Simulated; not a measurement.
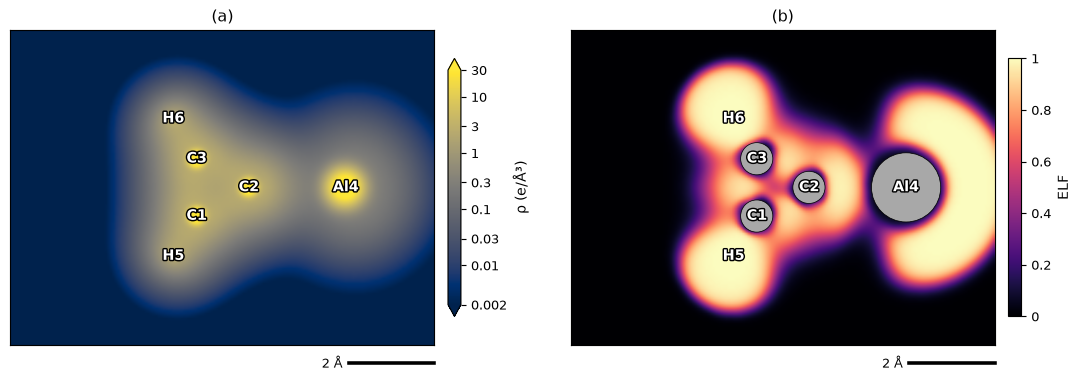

Figure 1: C$_{3}$H$_{2}$Al (SMILES [Al][c]1c[cH+]1) (charge +1). (a) total electron density; (b) ELF on the molecular plane. Grey discs cover the atomic cores in the ELF map.

Geometry: B3LYP/6-31G*.

All numbers below come from an electronic-structure code, isolated molecule in a Gaussian basis; Kohn-Sham density functional theory, functional PBE0.

```tsv
atom	x (Å)	y (Å)	z (Å)
C	1.7274	1.8532	1.0353
C	0.4940	1.7879	1.6855
C	0.7849	1.0279	0.5516
Al	-0.9239	2.4344	3.3454
H	2.7226	2.2770	0.9798
H	0.4622	0.2975	-0.1803
```

Q: What do the fields say about this system?

A:
- The section cuts through C, Al and H sites.
- C–C (1.34 Å): ρ is about 2.2 e/Å³ halfway; the ELF peaks at about 0.85 between the atoms (a multiple bond).
- C–Al (2.28 Å): ρ at the midpoint is about 0.41 e/Å³; the ELF peaks at about 1 in the valence shell of C, 0.8 Å from its nucleus, and is about 0.85 at the midpoint.
- C–H (1.08 Å): ρ at the midpoint is about 2.1 e/Å³; the ELF climbs to about 1 towards the hydrogen, as it does in any bond to H; a covalent bond by its length.
- C–C (1.40 Å): ρ at the midpoint is about 2 e/Å³; the ELF peaks at about 0.85 between the atoms (a covalent bond).

Timing: the run behind this (6 atoms in its input) took 6.3 s on one thread of Arm Neoverse V1. Command: `dft run input.yaml --threads 1 --pin off --max-ram 2610MiB --events-out events.jsonl --progress --plain --runs-dir runs`. The host was shared with other jobs. The program was a development build.
